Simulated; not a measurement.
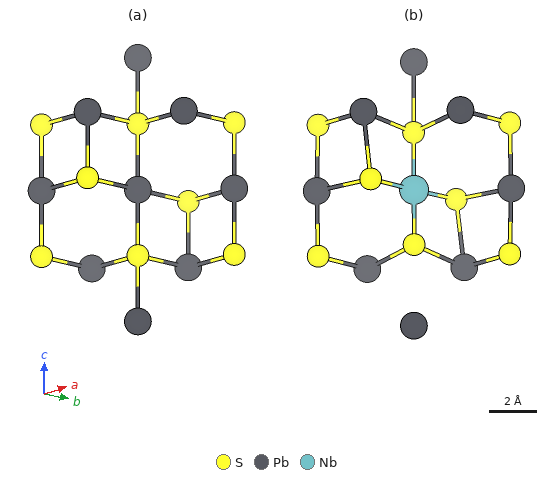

Left: perfect PbS. Right: the same region with one point defect, after relaxing the atoms in a supercell of 64 sites. Style: ball-and-stick. Shown: the atoms within 6.0 Å of one point, in a slice 4.2 Å thick across the line of sight, from a free direction.

Level of theory: DFT, PBEsol, PAW, plane waves. (plane-wave cutoff 420 eV; k-point mesh 1 × 1 × 1; mesh shifted by (0.25, 0.25, 0.25); no spin polarisation) Fermi-Dirac smearing of 0.01 eV. A uniform background neutralises the charged cell. The axes drawn are those of the host's conventional cell.

> Which defect is it?

A lead atom is replaced by niobium.

The charge state of the cell is +3.

> How does the lattice respond?

In the host the Pb atom has 6 S at 2.95 Å; the Nb atom ends with 6 S at 2.46 to 2.57 Å. Of the host's atoms, a sulfur atom moves furthest from its site, by 0.48 Å.

Limits of the set-up: the cell is charged, on a uniform background, and energies carry no finite-size correction.

The PBEsol relaxation behind this (64 atoms in its input) took 13 s of wall time on one NVIDIA GB300 GPU, with 8 threads of Arm Neoverse V2. The machine was shared, so the time is rough. The program was a development build.
